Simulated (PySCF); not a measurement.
Geometry relaxation, with input and output: ZrHSCl4 (charge −1)

System: ZrHSCl4, charge −1.
Method: PBE0-D3(BJ)/def2-SVP geometry optimisation, gas phase (PySCF 2.14.0).

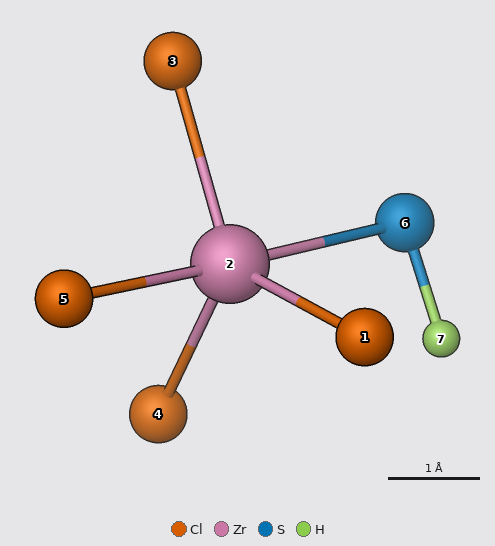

The structure as given in the input (ball-and-stick view, seen at a tilt; atoms are numbered from 1 in the order of the input). Sticks mark near contacts. Bond lengths as drawn: Cl–Zr 2.32 to 2.37 Å, H–S 1.34 Å and S–Zr 2.53 Å.

Input file:
```
{"job": {"xc": "PBE0", "basis": "def2-SVP", "d3": "d3bj", "grid": 2, "kind": "geom"}, "charge": -1, "multiplicity": 1, "parts": [{"atoms": "0-4", "charge": 0, "multiplicity": 1}, {"atoms": "5-6", "charge": -1, "multiplicity": 1}]}
Cl     1.381000     1.759355    -1.356435
Zr     0.019127     0.713827     0.206302
Cl     0.672363     0.272963     2.394006
Cl    -2.072861     0.157302    -0.630929
Cl     0.851243    -1.404923    -0.442925
S     -0.874281     2.958242     0.956547
H     -1.302457     3.266475    -0.273529
```

The first line tells a small driver script what to run in PySCF; the rest is the geometry in Å.

Run as:
```bash
OMP_NUM_THREADS=1 python <driver script> task.json out
```

Log:
```
step   0  E = -2285.64528433  max force = 0.022291
step   1  E = -2285.65173818  max force = 0.007536
step   2  E = -2285.65269872  max force = 0.001456
step   3  E = -2285.65278804  max force = 0.000873
step   4  E = -2285.65285641  max force = 0.001288
step   5  E = -2285.65288775  max force = 0.000598
step   6  E = -2285.65289493  max force = 0.000221
optimisation converged
```

Trajectory as extended XYZ (Å, eV, eV/Å), 7 frames, from step=0 to step=6:
```
7
Properties=species:S:1:pos:R:3:forces:R:3 step=0 energy=-62195.57614
Cl    1.3810    1.7594   -1.3564    0.7452   0.5420  -0.8182
Zr    0.0191    0.7138    0.2063   -0.2726   0.6187   0.1298
Cl    0.6724    0.2730    2.3940    0.2438  -0.0069   1.1462
Cl   -2.0729    0.1573   -0.6309   -1.1252  -0.3025  -0.4394
Cl    0.8512   -1.4049   -0.4429    0.4325  -1.0548  -0.3265
S    -0.8743    2.9582    0.9566    0.0906   0.1073   0.6352
H    -1.3025    3.2665   -0.2735   -0.1142   0.0962  -0.3272
7
Properties=species:S:1:pos:R:3:forces:R:3 step=1 energy=-62195.75175
Cl    1.4369    1.8035   -1.4581   -0.2537  -0.1818   0.2618
Zr    0.0072    0.7093    0.1647   -0.0150   0.0228  -0.0488
Cl    0.6633    0.3265    2.4693   -0.1152   0.0728  -0.3875
Cl   -2.1792    0.1374   -0.7093    0.3601   0.1095   0.1258
Cl    0.8908   -1.5009   -0.4722   -0.0830   0.2337   0.1115
S    -0.8484    2.9426    1.0441    0.0795  -0.2642  -0.1726
H    -1.2966    3.3049   -0.1854    0.0273   0.0073   0.1098
7
Properties=species:S:1:pos:R:3:forces:R:3 step=2 energy=-62195.77789
Cl    1.4084    1.7993   -1.4464    0.0024  -0.0055  -0.0263
Zr    0.0049    0.7117    0.1591   -0.0080  -0.0357  -0.0749
Cl    0.6499    0.3270    2.4342    0.0023   0.0162   0.0457
Cl   -2.1572    0.1600   -0.7075   -0.0025  -0.0088  -0.0319
Cl    0.8888   -1.4817   -0.4493    0.0263  -0.0591   0.0015
S    -0.8351    2.9117    1.0403   -0.0167   0.0641   0.0695
H    -1.2856    3.2953   -0.1775   -0.0037   0.0289   0.0163
7
Properties=species:S:1:pos:R:3:forces:R:3 step=3 energy=-62195.78032
Cl    1.4059    1.7899   -1.4565   -0.0042   0.0016  -0.0131
Zr    0.0057    0.7080    0.1548   -0.0276   0.0045  -0.0449
Cl    0.6428    0.3313    2.4348    0.0066   0.0016   0.0267
Cl   -2.1515    0.1528   -0.7202    0.0014   0.0063  -0.0200
Cl    0.8920   -1.4898   -0.4481    0.0136  -0.0153   0.0236
S    -0.8343    2.9149    1.0495    0.0148  -0.0244   0.0236
H    -1.2866    3.3161   -0.1614   -0.0047   0.0258   0.0041
7
Properties=species:S:1:pos:R:3:forces:R:3 step=4 energy=-62195.78218
Cl    1.3955    1.7838   -1.4740   -0.0067  -0.0031  -0.0051
Zr    0.0045    0.7027    0.1448   -0.0307   0.0230  -0.0051
Cl    0.6339    0.3254    2.4298   -0.0011   0.0107   0.0134
Cl   -2.1477    0.1549   -0.7443    0.0099   0.0048  -0.0154
Cl    0.9020   -1.5020   -0.4277   -0.0058   0.0243   0.0144
S    -0.8300    2.9103    1.0610    0.0327  -0.0662   0.0007
H    -1.2841    3.3481   -0.1366    0.0018   0.0065  -0.0030
7
Properties=species:S:1:pos:R:3:forces:R:3 step=5 energy=-62195.78304
Cl    1.3846    1.7765   -1.4902   -0.0021   0.0044  -0.0021
Zr    0.0022    0.6989    0.1371   -0.0223   0.0135   0.0102
Cl    0.6185    0.3305    2.4301    0.0064  -0.0125   0.0042
Cl   -2.1422    0.1569   -0.7704    0.0009   0.0064  -0.0106
Cl    0.9069   -1.5077   -0.4147   -0.0036   0.0229   0.0165
S    -0.8218    2.8986    1.0733    0.0169  -0.0308  -0.0074
H    -1.2741    3.3697   -0.1124    0.0037  -0.0039  -0.0109
7
Properties=species:S:1:pos:R:3:forces:R:3 step=6 energy=-62195.78323
Cl    1.3791    1.7770   -1.4950   -0.0019   0.0000   0.0009
Zr   -0.0003    0.6992    0.1352   -0.0114  -0.0034   0.0095
Cl    0.6132    0.3240    2.4299   -0.0025   0.0009   0.0017
Cl   -2.1419    0.1624   -0.7822    0.0046   0.0037  -0.0075
Cl    0.9091   -1.5075   -0.4022   -0.0006   0.0088  -0.0007
S    -0.8187    2.8947    1.0759    0.0057  -0.0010   0.0033
H    -1.2664    3.3736   -0.1087    0.0061  -0.0090  -0.0072
```

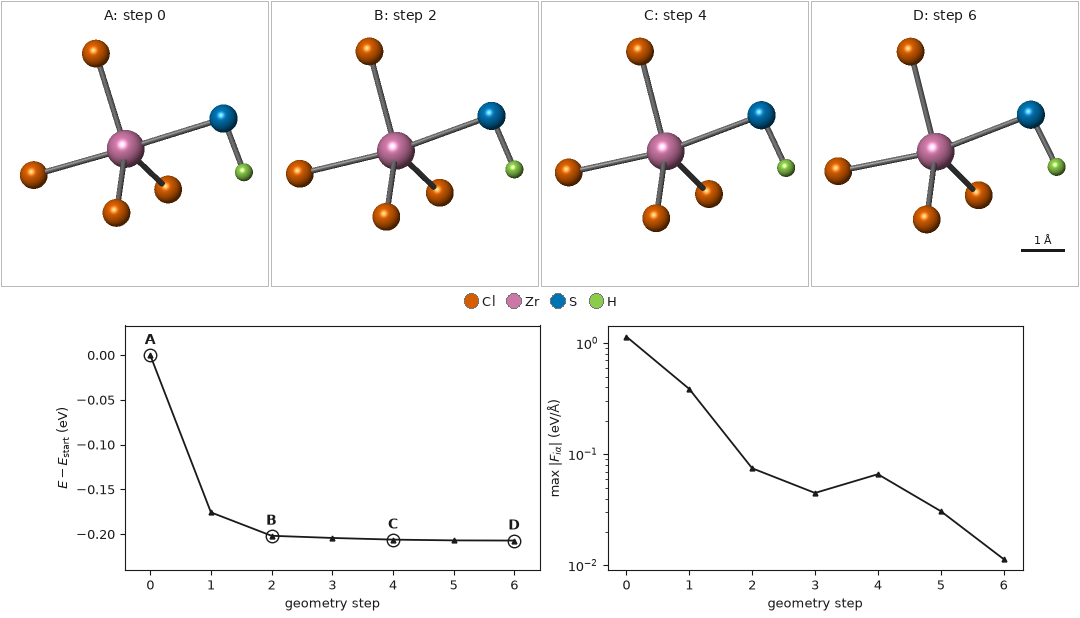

Frames of the relaxation (ball-and-stick view, seen at a tilt) above the curves, on which the letters mark them (steps are counted from 0).

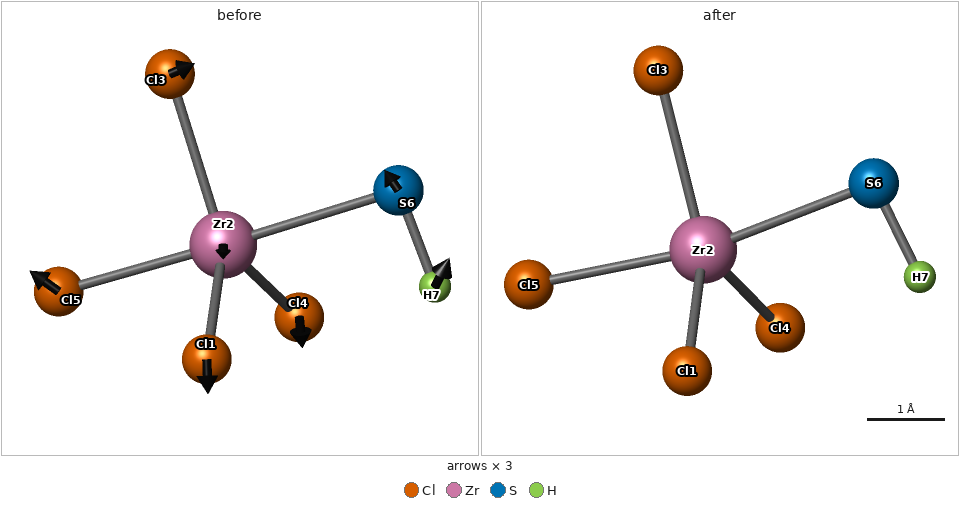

Before (left) and after (right) the relaxation, at one scale (ball-and-stick view, seen at a tilt). The black arrows give the displacements, magnified 3 times. The largest moves after the best rigid fit, 0.16 Å, are those of Cl1, Cl5 and H7. By element the largest moves are Cl 0.16 Å, H 0.16 Å, S 0.11 Å, Zr 0.07 Å. Among the contacts that change: Zr2–Cl5 2.367 → 2.446 Å, Zr2–Cl3 2.325 → 2.405 Å, Cl1–Zr2 2.322 → 2.392 Å, S6–H7 1.338 → 1.354 Å. Among the angles that change: Cl5–Zr2–S6 178.6° → 170.6°, Cl3–Zr2–S6 89.3° → 82.1°, Zr2–S6–H7 92.6° → 95.1°. After 6 geometry steps the energy has fallen by 0.207 eV. The largest force component goes from 1.1 to 0.011 eV/Å. (Atoms are counted from 1 in the order of the input.)

Results in brief:

```tsv
quantity	value
outcome	converged
total energy	−2285.652895 hartree
point group	Cs
hardware	1 CPU thread, shared host
wall time	2.3 min
peak memory	0.6 GiB
```

Hardware: one thread of Arm Neoverse N1. The machine was shared with other jobs.
